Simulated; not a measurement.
Geometry relaxation of ZrSi$_{2}$O$_{6}$ (part 1 of 2)

System: ZrSi$_{2}$O$_{6}$ (C222, 9 atoms in the cell).
Method: DFT PBE, scalar-relativistic, plane waves, PAW, no spin polarisation.

The structure was made by a generator, so it may or may not be a known phase.

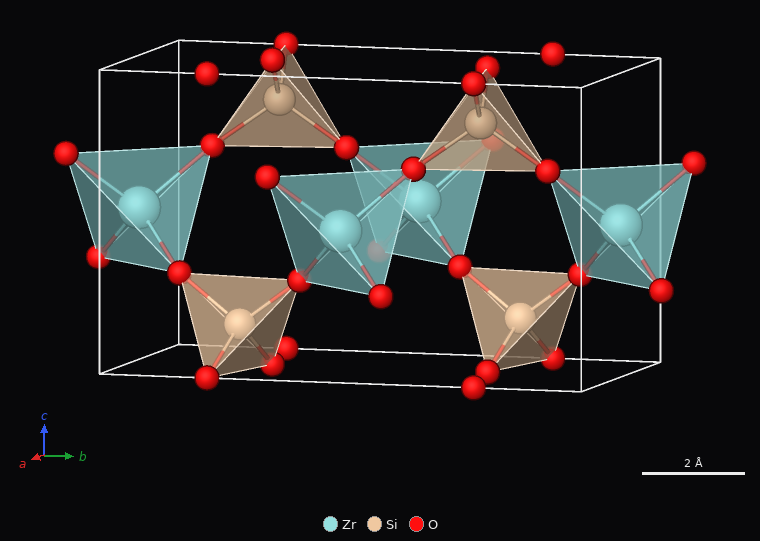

**Figure 1.** The input geometry (polyhedral view of the cell 2 times as large as that of the calculation, set on its symmetry axes, seen slightly off an axis; polyhedra are completed across the faces of the cell). An atom can appear more than once, as a periodic image.

Input:
```yaml
crystal:
  lattice:
    - [2.60598, -4.980666, 0.0]
    - [2.60598, 4.980666, 0.0]
    - [0.0, 0.0, 6.040304]
  atoms:
    - { symbol: Zr, position: [0.5, 0.5, 0.5] }
    - { symbol: Si, position: [0.0, 0.5, 0.844763] }
    - { symbol: Si, position: [0.5, 0.0, 0.155237] }
    - { symbol: O, position: [0.823367, 0.587428, 0.689607] }
    - { symbol: O, position: [0.223267, 0.776733, 0.0] }
    - { symbol: O, position: [0.587428, 0.823367, 0.310393] }
    - { symbol: O, position: [0.176633, 0.412572, 0.689607] }
    - { symbol: O, position: [0.776733, 0.223267, 0.0] }
    - { symbol: O, position: [0.412572, 0.176633, 0.310393] }
basis:
  ecutwfc: 420
kpoints:
  mp_grid: { grid: [6, 6, 4] }
hamiltonian:
  xc: pbe
scf:
  occupations: { method: fixed }
output:
  forces: true
  stress: true
  eigenvalues: true
relax:
  adjacent_minimum: "off"
  f_tol: 0.001
  max_steps: 60
  cell: { stress_tol: 0.01 }
```

Command:
```bash
dft run input.yaml --threads 4 --pin off --max-ram 8192MiB --backend cpu --events-out ev --progress --plain --runs-dir out
```

The program's output:
```
Engine: dft, aarch64-unknown-linux-gnu
Pseudopotentials: kind: paw
Pseudopotential: Zr, paw, valence charge 12, recommended cutoff 420 eV (normal), Zr.paw
Pseudopotential: Si, paw, valence charge 4, recommended cutoff 420 eV (normal), Si.paw
Pseudopotential: O, paw, valence charge 6, recommended cutoff 420 eV (normal), O.paw
Functional definition: PBE
  parameter kappa = 0.804
  parameter beta = 0.06672455060314922
  exchange = pbe_x(kappa = kappa, mu = beta*pi^2/3)
  correlation = pbe_c(beta = beta)
Crystal: 9 atoms, lattice volume = 156.800 Å³
Basis set: ecut = 420 eV, 3077 PW (Γ), exchange–correlation on 80×80×90 points (8 copies of the dense FFT grid, shifted against one another)
Bands: 37, of which v1, the nominal top of the filled ones, is band 28 counted from 1 (27 counted from 0)
Symmetry: 4 space group operations
Space group: C222 (ITA 21), of the structure as read, at distance tolerance 5.4e-5 Å
k-points: 39 of 144 (time reversal used)
Non-local potential: Zr, projectors of the file, l = 0: 3, l = 1: 2, l = 2: 2, l = 3: 2
Non-local potential: Si, projectors of the file, l = 0: 2, l = 1: 2, l = 2: 2
Non-local potential: O, projectors of the file, l = 0: 2, l = 1: 2, l = 2: 1
PAW form: soft (Blöchl's): semilocal exchange-correlation on the pseudo side does not see the compensation charge
PAW one-centre angular grid: Zr, 590 points (default); XC on 64 Gauss nodes
PAW one-centre angular grid: Si, 110 points (default); XC on 64 Gauss nodes
PAW one-centre angular grid: O, 110 points (default); XC on 64 Gauss nodes
Initial density: superposition of atomic densities (neutral atoms: chi_scale 0, normalization atom), corrected by the library's trained network
Initial wavefunctions: pseudopotential atomic-orbital guess
Functional: x = pbe(κ = 0.804, μ = 0.2195149727645171), c = pbe(β = 0.06672455060314922)
SCF iter   1: F=—  HF=-8871.511710 eV  |F-HF|=—  |Δ(HF+E_count)|=         —  Δρ=1.95e-3  dr2=9.31e-3  ethr=1.77e-3  ⟨swp⟩=4.4  Hψ=6034  notcnv=0  defer=260
preconditioner: auto → Resta (q_TF=auto, 2.298 Å⁻¹)  ε∞=2.9  [insulator: Δε(μ)=5.020 eV  Ē_g=15.637 eV  n_scr=26 (ndim 8)  ℏωp=21.8 eV  f_vac=0.269  ε∞_Penn≈2.9]
SCF iter   2: F=—  HF=-8871.512331 eV  |F-HF|=—  |Δ(HF+E_count)|=   6.21e-4  Δρ=9.80e-4  dr2=1.18e-3  ethr=1.66e-5  ⟨swp⟩=3.0  Hψ=2986  notcnv=0  defer=273
SCF iter   3: F=—  HF=-8871.513015 eV  |F-HF|=—  |Δ(HF+E_count)|=   6.84e-4  Δρ=4.50e-4  dr2=3.43e-4  ethr=2.10e-6  ⟨swp⟩=2.0  Hψ=2045  notcnv=0  defer=273
SCF iter   4: F=—  HF=-8871.513335 eV  |F-HF|=—  |Δ(HF+E_count)|=   3.20e-4  Δρ=1.62e-4  dr2=5.68e-5  ethr=6.13e-7  ⟨swp⟩=2.0  Hψ=2020  notcnv=0  defer=273
SCF iter   5: F=—  HF=-8871.513403 eV  |F-HF|=—  |Δ(HF+E_count)|=   6.82e-5  Δρ=5.98e-5  dr2=6.12e-6  ethr=1.02e-7  ⟨swp⟩=2.0  Hψ=2039  notcnv=0  defer=263
SCF iter   6: F=—  HF=-8871.513407 eV  |F-HF|=—  |Δ(HF+E_count)|=   4.21e-6  Δρ=2.82e-5  dr2=1.11e-6  ethr=1.09e-8  ⟨swp⟩=2.0  Hψ=2277  notcnv=0  defer=265
SCF iter   7: F=-8871.513409 eV  HF=-8871.513408 eV  |F-HF|=8.63e-8  |Δ(HF+E_count)|=   1.05e-6  Δρ=5.10e-6  dr2=3.43e-8  ethr=1.79e-10  ⟨swp⟩=12.5  Hψ=8809  notcnv=0
SCF 1 converged in 7 iterations: F = -8871.513409 eV  dr2 = 3.43e-8
  greatest PAW one-centre occupation: 0.996 electrons in one spin orbital (limit 2), on the Zr atom at site 0 (counted from 0), in its partial waves of l = 0
relax step   1: F+E_penalty+E_count = -8871.51340855 eV  Δ(F+E_penalty+E_count) = +0.000e0 eV  max|allowed force component| = 4.524e-3 eV/Å  Δτ_max = 0.0000 Å  P = +0.010 GPa  Ω = 156.800 Å³  (7 SCF iters, dr2 threshold 1.00e-7 eV, accepted)
Crystal: 9 atoms, lattice volume = 156.808 Å³
Initial density: handed on by an earlier stage of this run
Initial wavefunctions: those handed on with the density
iter 1 solved again at ethr=3.10e-9 eV; its pass at ethr=3.10e-3 eV (dr2=1.73e-6 eV) is discarded
SCF iter   1: F=—  HF=-8871.513433 eV  |F-HF|=—  |Δ(HF+E_count)|=         —  Δρ=3.98e-5  dr2=1.96e-6  ethr=3.10e-9  ⟨swp⟩=3.0  Hψ=6025  notcnv=0  defer=103
preconditioner: auto → Resta (q_TF=auto, 2.298 Å⁻¹)  ε∞=2.9  [insulator: Δε(μ)=5.051 eV  Ē_g=15.655 eV  n_scr=26 (ndim 8)  ℏωp=21.8 eV  f_vac=0.268  ε∞_Penn≈2.9]
SCF iter   2: F=—  HF=-8871.513399 eV  |F-HF|=—  |Δ(HF+E_count)|=   3.40e-5  Δρ=2.18e-5  dr2=5.77e-7  ethr=3.10e-9  ⟨swp⟩=2.0  Hψ=1930  notcnv=0  defer=103
SCF iter   3: F=—  HF=-8871.513399 eV  |F-HF|=—  |Δ(HF+E_count)|=   1.52e-7  Δρ=1.27e-5  dr2=2.23e-7  ethr=1.03e-9  ⟨swp⟩=2.1  Hψ=1986  notcnv=0  defer=103
SCF iter   4: F=—  HF=-8871.513399 eV  |F-HF|=—  |Δ(HF+E_count)|=   2.51e-8  Δρ=2.07e-6  dr2=6.31e-9  ethr=3.99e-10  ⟨swp⟩=2.0  Hψ=1984  notcnv=0  defer=103
SCF iter   5: F=-8871.513399 eV  HF=-8871.513399 eV  |F-HF|=1.78e-10  |Δ(HF+E_count)|=   5.54e-9  Δρ=8.79e-7  dr2=1.01e-9  ethr=8.64e-12  ⟨swp⟩=8.1  Hψ=7105  notcnv=0
SCF 2 converged in 5 iterations: F = -8871.513399 eV  dr2 = 1.01e-9
relax step   2: F+E_penalty+E_count = -8871.51339894 eV  Δ(F+E_penalty+E_count) = +9.606e-6 eV  max|allowed force component| = 4.241e-3 eV/Å  Δτ_max = 0.0004 Å  P = +0.004 GPa  Ω = 156.808 Å³  energy of the carried Pulay correction = -2.163e-5 eV  (5 SCF iters, dr2 threshold 4.84e-9 eV, accepted)
Crystal: 9 atoms, lattice volume = 156.811 Å³
iter 1 solved again at ethr=2.62e-9 eV; its pass at ethr=3.10e-3 eV (dr2=1.47e-6 eV) is discarded
SCF iter   1: F=—  HF=-8871.513430 eV  |F-HF|=—  |Δ(HF+E_count)|=         —  Δρ=3.69e-5  dr2=1.72e-6  ethr=2.62e-9  ⟨swp⟩=3.1  Hψ=5974  notcnv=0  defer=102
preconditioner: auto → Resta (q_TF=auto, 2.298 Å⁻¹)  ε∞=2.9  [insulator: Δε(μ)=5.050 eV  Ē_g=15.655 eV  n_scr=26 (ndim 8)  ℏωp=21.8 eV  f_vac=0.268  ε∞_Penn≈2.9]
SCF iter   2: F=—  HF=-8871.513396 eV  |F-HF|=—  |Δ(HF+E_count)|=   3.41e-5  Δρ=2.01e-5  dr2=5.03e-7  ethr=2.62e-9  ⟨swp⟩=2.1  Hψ=1898  notcnv=0  defer=102
SCF iter   3: F=—  HF=-8871.513396 eV  |F-HF|=—  |Δ(HF+E_count)|=   7.94e-8  Δρ=1.21e-5  dr2=2.04e-7  ethr=8.98e-10  ⟨swp⟩=2.0  Hψ=2076  notcnv=0  defer=102
SCF iter   4: F=—  HF=-8871.513396 eV  |F-HF|=—  |Δ(HF+E_count)|=   3.22e-8  Δρ=1.92e-6  dr2=6.06e-9  ethr=3.64e-10  ⟨swp⟩=2.0  Hψ=1980  notcnv=0  defer=102
SCF iter   5: F=-8871.513396 eV  HF=-8871.513396 eV  |F-HF|=2.42e-10  |Δ(HF+E_count)|=   4.63e-9  Δρ=3.30e-7  dr2=1.91e-10  ethr=2.01e-12  ⟨swp⟩=9.1  Hψ=7757  notcnv=0
SCF 3 converged in 5 iterations: F = -8871.513396 eV  dr2 = 1.91e-10
relax step   3: F+E_penalty+E_count = -8871.51339620 eV  Δ(F+E_penalty+E_count) = +2.737e-6 eV  max|allowed force component| = 3.232e-3 eV/Å  Δτ_max = 0.0004 Å  P = +0.001 GPa  Ω = 156.811 Å³  energy of the carried Pulay correction = -2.929e-5 eV  (5 SCF iters, dr2 threshold 1.12e-9 eV, accepted)
Crystal: 9 atoms, lattice volume = 156.813 Å³
iter 1 solved again at ethr=1.38e-8 eV; its pass at ethr=3.10e-3 eV (dr2=7.70e-6 eV) is discarded
SCF iter   1: F=—  HF=-8871.513362 eV  |F-HF|=—  |Δ(HF+E_count)|=         —  Δρ=8.79e-5  dr2=8.61e-6  ethr=1.38e-8  ⟨swp⟩=2.6  Hψ=5342  notcnv=0  defer=103
preconditioner: auto → Resta (q_TF=auto, 2.298 Å⁻¹)  ε∞=2.9  [insulator: Δε(μ)=5.049 eV  Ē_g=15.655 eV  n_scr=26 (ndim 8)  ℏωp=21.8 eV  f_vac=0.268  ε∞_Penn≈2.9]
SCF iter   2: F=—  HF=-8871.513327 eV  |F-HF|=—  |Δ(HF+E_count)|=   3.54e-5  Δρ=4.65e-5  dr2=2.42e-6  ethr=1.38e-8  ⟨swp⟩=2.6  Hψ=2169  notcnv=0  defer=103
SCF iter   3: F=—  HF=-8871.513391 eV  |F-HF|=—  |Δ(HF+E_count)|=   6.46e-5  Δρ=1.76e-5  dr2=3.78e-7  ethr=4.31e-9  ⟨swp⟩=2.1  Hψ=2123  notcnv=0  defer=103
SCF iter   4: F=—  HF=-8871.513391 eV  |F-HF|=—  |Δ(HF+E_count)|=   8.36e-8  Δρ=4.06e-6  dr2=2.34e-8  ethr=6.75e-10  ⟨swp⟩=2.0  Hψ=2276  notcnv=0  defer=103
SCF iter   5: F=—  HF=-8871.513391 eV  |F-HF|=—  |Δ(HF+E_count)|=   5.76e-9  Δρ=1.81e-6  dr2=4.79e-9  ethr=4.17e-11  ⟨swp⟩=2.0  Hψ=1951  notcnv=0  defer=103
SCF iter   6: F=-8871.513391 eV  HF=-8871.513391 eV  |F-HF|=3.75e-10  |Δ(HF+E_count)|=  4.47e-10  Δρ=5.84e-7  dr2=5.84e-10  ethr=1.17e-12  ⟨swp⟩=7.3  Hψ=7921  notcnv=0
SCF 4 converged in 6 iterations: F = -8871.513391 eV  dr2 = 5.84e-10
relax step   4: F+E_penalty+E_count = -8871.51339134 eV  Δ(F+E_penalty+E_count) = +4.866e-6 eV  max|allowed force component| = 1.244e-3 eV/Å  Δτ_max = 0.0012 Å  P = +0.002 GPa  Ω = 156.813 Å³  energy of the carried Pulay correction = -3.705e-5 eV  (6 SCF iters, dr2 threshold 6.53e-10 eV, accepted)
Crystal: 9 atoms, lattice volume = 156.809 Å³
iter 1 solved again at ethr=1.53e-9 eV; its pass at ethr=3.10e-3 eV (dr2=8.56e-7 eV) is discarded
SCF iter   1: F=—  HF=-8871.513439 eV  |F-HF|=—  |Δ(HF+E_count)|=         —  Δρ=2.26e-5  dr2=9.23e-7  ethr=1.53e-9  ⟨swp⟩=2.4  Hψ=5020  notcnv=0  defer=1
SCF iter   2: F=—  HF=-8871.513405 eV  |F-HF|=—  |Δ(HF+E_count)|=   3.45e-5  Δρ=1.13e-5  dr2=2.03e-7  ethr=1.53e-9  ⟨swp⟩=2.2  Hψ=1928  notcnv=0  defer=1
SCF iter   3: F=—  HF=-8871.513405 eV  |F-HF|=—  |Δ(HF+E_count)|=   4.34e-8  Δρ=6.42e-6  dr2=5.27e-8  ethr=3.63e-10  ⟨swp⟩=2.0  Hψ=1963  notcnv=0  defer=1
SCF iter   4: F=—  HF=-8871.513405 eV  |F-HF|=—  |Δ(HF+E_count)|=   1.15e-8  Δρ=1.30e-6  dr2=3.32e-9  ethr=9.41e-11  ⟨swp⟩=2.0  Hψ=2037  notcnv=0  defer=1
SCF iter   5: F=—  HF=-8871.513405 eV  |F-HF|=—  |Δ(HF+E_count)|=  1.04e-10  Δρ=3.44e-7  dr2=2.85e-10  ethr=5.92e-12  ⟨swp⟩=2.1  Hψ=2386  notcnv=0  defer=1
SCF iter   6: F=-8871.513405 eV  HF=-8871.513405 eV  |F-HF|=3.64e-12  |Δ(HF+E_count)|=  1.51e-10  Δρ=1.21e-7  dr2=2.18e-11  ethr=1.00e-12  ⟨swp⟩=6.7  Hψ=6509  notcnv=0
SCF 5 converged in 6 iterations: F = -8871.513405 eV  dr2 = 2.18e-11
relax step   5: F+E_penalty+E_count = -8871.51340451 eV  Δ(F+E_penalty+E_count) = -1.317e-5 eV  max|allowed force component| = 2.329e-3 eV/Å  Δτ_max = 0.0003 Å  P = -0.001 GPa  Ω = 156.809 Å³  energy of the carried Pulay correction = -2.405e-5 eV  (6 SCF iters, dr2 threshold 9.67e-11 eV, accepted)
Crystal: 9 atoms, lattice volume = 156.810 Å³
iter 1 solved again at ethr=1.58e-10 eV; its pass at ethr=3.10e-3 eV (dr2=8.85e-8 eV) is discarded
SCF iter   1: F=—  HF=-8871.513436 eV  |F-HF|=—  |Δ(HF+E_count)|=         —  Δρ=7.40e-6  dr2=1.37e-7  ethr=1.58e-10  ⟨swp⟩=3.2  Hψ=6113  notcnv=0
SCF iter   2: F=—  HF=-8871.513401 eV  |F-HF|=—  |Δ(HF+E_count)|=   3.43e-5  Δρ=3.32e-6  dr2=2.31e-8  ethr=1.58e-10  ⟨swp⟩=2.0  Hψ=2199  notcnv=0
SCF iter   3: F=—  HF=-8871.513401 eV  |F-HF|=—  |Δ(HF+E_count)|=   5.70e-9  Δρ=1.97e-6  dr2=5.92e-9  ethr=4.12e-11  ⟨swp⟩=2.1  Hψ=1975  notcnv=0
SCF iter   4: F=—  HF=-8871.513401 eV  |F-HF|=—  |Δ(HF+E_count)|=   1.36e-9  Δρ=4.83e-7  dr2=6.89e-10  ethr=1.06e-11  ⟨swp⟩=2.0  Hψ=1959  notcnv=0
SCF iter   5: F=-8871.513401 eV  HF=-8871.513401 eV  |F-HF|=1.82e-11  |Δ(HF+E_count)|=  5.46e-11  Δρ=1.45e-7  dr2=3.47e-11  ethr=1.00e-12  ⟨swp⟩=6.3  Hψ=6331  notcnv=0
SCF 6 converged in 5 iterations: F = -8871.513401 eV  dr2 = 3.47e-11
relax step   6: F+E_penalty+E_count = -8871.51340129 eV  Δ(F+E_penalty+E_count) = +3.220e-6 eV  max|allowed force component| = 2.475e-4 eV/Å  Δτ_max = 0.0001 Å  P = -0.000 GPa  Ω = 156.810 Å³  energy of the carried Pulay correction = -2.745e-5 eV  (5 SCF iters, dr2 threshold 3.39e-10 eV, accepted)
Initial wavefunctions: pseudopotential atomic-orbital guess (no wavefunctions were taken with the density)
iter 1 solved again at ethr=1.25e-7 eV; its pass at ethr=3.10e-3 eV (dr2=6.98e-5 eV) is discarded
SCF iter   1: F=—  HF=-8871.513348 eV  |F-HF|=—  |Δ(HF+E_count)|=         —  Δρ=4.60e-6  dr2=6.59e-9  ethr=1.25e-7  ⟨swp⟩=3.1  Hψ=9769  notcnv=0  defer=273
eigensolver tolerance schedule: the retry pair's looser diagonalisation over-reported the residual by 10598.72 of it (diagonalisation noise at 0.74 of the residual, at the tolerance the schedule requests for it); recorded, not acted on — ethr = c·dr2/N_el stays at c = 1.0e-1
preconditioner: auto → Resta (q_TF=auto, 2.298 Å⁻¹)  ε∞=2.9  [insulator: Δε(μ)=5.050 eV  Ē_g=15.661 eV  n_scr=26 (ndim 8)  ℏωp=21.8 eV  f_vac=0.268  ε∞_Penn≈2.9]
SCF iter   2: F=—  HF=-8871.513386 eV  |F-HF|=—  |Δ(HF+E_count)|=   3.86e-5  Δρ=2.75e-6  dr2=4.21e-9  ethr=1.18e-11  ⟨swp⟩=3.8  Hψ=3304  notcnv=0  defer=261
SCF iter   3: F=—  HF=-8871.513386 eV  |F-HF|=—  |Δ(HF+E_count)|=   1.46e-9  Δρ=1.49e-6  dr2=5.62e-10  ethr=7.51e-12  ⟨swp⟩=2.0  Hψ=1899  notcnv=0  defer=261
SCF iter   4: F=—  HF=-8871.513386 eV  |F-HF|=—  |Δ(HF+E_count)|=   2.15e-9  Δρ=3.28e-7  dr2=8.82e-11  ethr=1.00e-12  ⟨swp⟩=2.0  Hψ=2277  notcnv=0  defer=261
SCF iter   5: F=—  HF=-8871.513386 eV  |F-HF|=—  |Δ(HF+E_count)|=  3.82e-11  Δρ=1.65e-7  dr2=3.07e-11  ethr=1.00e-12  ⟨swp⟩=1.0  Hψ=1341  notcnv=0  defer=261
SCF iter   6: F=—  HF=-8871.513386 eV  |F-HF|=—  |Δ(HF+E_count)|=  3.64e-12  Δρ=6.36e-8  dr2=4.60e-12  ethr=1.00e-12  ⟨swp⟩=1.0  Hψ=1341  notcnv=0  defer=261
SCF iter   7: F=-8871.513386 eV  HF=-8871.513386 eV  |F-HF|=1.82e-12  |Δ(HF+E_count)|=  1.82e-12  Δρ=1.48e-8  dr2=2.64e-13  ethr=1.00e-12  ⟨swp⟩=15.1  Hψ=8418  notcnv=0
SCF 7 converged in 7 iterations: F = -8871.513386 eV  dr2 = 2.64e-13
relax step   7: F+E_penalty+E_count = -8871.51338648 eV  Δ(F+E_penalty+E_count) = +1.481e-5 eV  max|allowed force component| = 2.865e-4 eV/Å  Δτ_max = 0.0000 Å  P = +0.000 GPa  Ω = 156.810 Å³  stress off target by 2.41e-3 GPa  SCF on the basis re-selected at this cell (its energy is not comparable with the rows above)  (7 SCF iters)
```

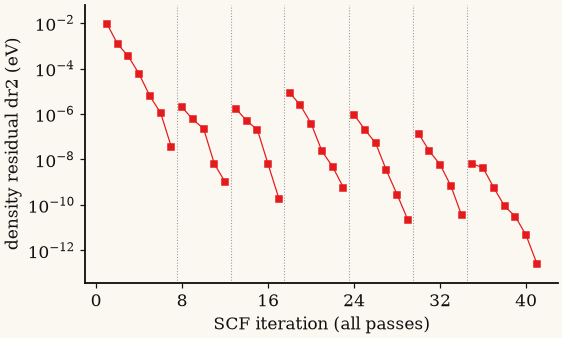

**Figure 2.** Convergence of the self-consistent field: density residual dr2 against the SCF iteration. The dotted lines part the SCF passes of the relaxation: geometry steps, rejected trials and re-solves on a re-selected basis. The 7 passes take 5 to 7 iterations each, 41 in all.

Cost: the PBE cell relaxation behind this (9 atoms in its input) took 33 s of wall time on 4 threads of Arm Neoverse V2, with a peak memory of 0.57 GiB. The host was shared, and the program was a development build.
